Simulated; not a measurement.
This input was run:

```
crystal:
  lattice:
    - [-4.688985, 4.118882, -1.374045]
    - [-4.860972, -1.557606, 4.084159]
    - [1.630933, 4.115807, 3.909097]
  atoms:
    - { symbol: Si, position: [0.5128489057, 0.4799057068, 0.9793036869] }
    - { symbol: Si, position: [0.7946038785, 0.2045216269, 0.3093238655] }
    - { symbol: Si, position: [0.288262591, 0.8034417667, 0.3102376756] }
    - { symbol: Si, position: [0.1775973723, 0.6731702498, 0.7227345155] }
    - { symbol: Si, position: [0.7528077071, 0.8805249789, 0.7900503757] }
    - { symbol: Cr, position: [0.996769869, 0.9605609419, 0.0320667176], spin: -3.0 }
    - { symbol: Cr, position: [0.6816665465, 0.7181338002, 0.1867094931], spin: -3.0 }
    - { symbol: Cr, position: [0.4239036499, 0.4270783099, 0.3924356836], spin: -3.0 }
    - { symbol: Cr, position: [0.5747543648, 0.6405653488, 0.5839926688], spin: -3.0 }
    - { symbol: Cr, position: [0.3848995571, 0.8779089109, 0.9188145987], spin: 3.0 }
    - { symbol: Co, position: [0.5845726295, 0.1195424596, 0.057515167], spin: 3.0 }
    - { symbol: Co, position: [0.136795089, 0.5978738248, 0.1086183078], spin: 3.0 }
    - { symbol: Co, position: [0.9313177698, 0.8429024189, 0.4436674224], spin: 3.0 }
    - { symbol: Co, position: [0.71887774, 0.2535750308, 0.6823891426], spin: 3.0 }
    - { symbol: Co, position: [0.3105277576, 0.3102902, 0.7794623685], spin: 3.0 }
    - { symbol: Zn, position: [0.2071187274, 0.2086178389, 0.1806950037] }
    - { symbol: Zn, position: [0.5055630686, 0.0336319513, 0.4858588831] }
    - { symbol: Zn, position: [0.9842143597, 0.466233236, 0.4786230235] }
    - { symbol: Zn, position: [0.1070504263, 0.08718253, 0.6307293321] }
    - { symbol: Zn, position: [0.921149411, 0.4012094057, 0.9283110143] }
basis:
  ecutwfc: 420
kpoints:
  mp_grid: { grid: [3, 3, 4] }
hamiltonian:
  xc: pbesol
scf:
  occupations: { method: gaussian, width: 0.1 }
  lower_state_search: "off"
  n_extra_bands: 25
output:
  forces: true
  stress: true
  eigenvalues: true
  populations: true
  dos:
    method: { smearing: { sigma: 0.1, scheme: gaussian } }
    projected: true
    de: 0.02
magnetization:
  spin_polarized: true
```

Command:
```bash
dft run input.yaml --threads 4 --pin off --max-ram 9216MiB --backend cpu --events-out ev --progress --plain --runs-dir out
```

Predict the main features of the density of states.

It is a metal. The density of states at the Fermi level is about 15 per eV and cell (mean within 0.25 eV), or 0.75 per atom. By projected weight, the states within 0.3 eV of the Fermi level are Cr (50 %) and Co (40 %). At the Fermi level spin up gives about 7.7 and spin down about 7.4 states per eV, a polarisation (up − down)/(up + down) of about 0.0. The two spin channels differ: the cell has a net moment of 4.1 μB, with spin down in the majority. Local moments are larger (7.3 μB in all) and partly cancel.

The structure was built from a prototype or by substitution, so it need not be a known phase. Some starting moments didn't survive the run. The k mesh is coarse for this system.

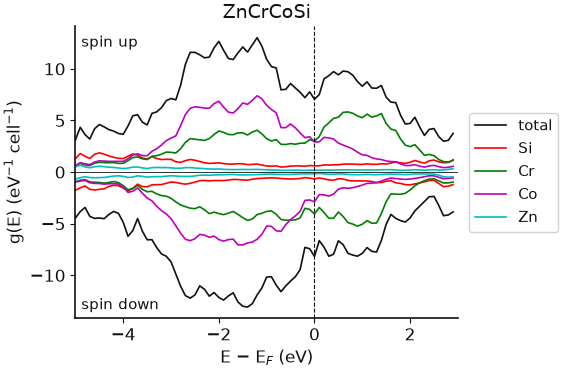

Density of states. Energies are counted from the Fermi level. The partial curves are projected on Löwdin-orthogonalised atomic shells. Spin-down states are drawn negative.

Cost: the PBEsol single point behind this (20 atoms in its input) took 3.6 min of wall time on 4 threads of Arm Neoverse V2, with a peak memory of 1.6 GiB. The host was shared, and the program was a development build.
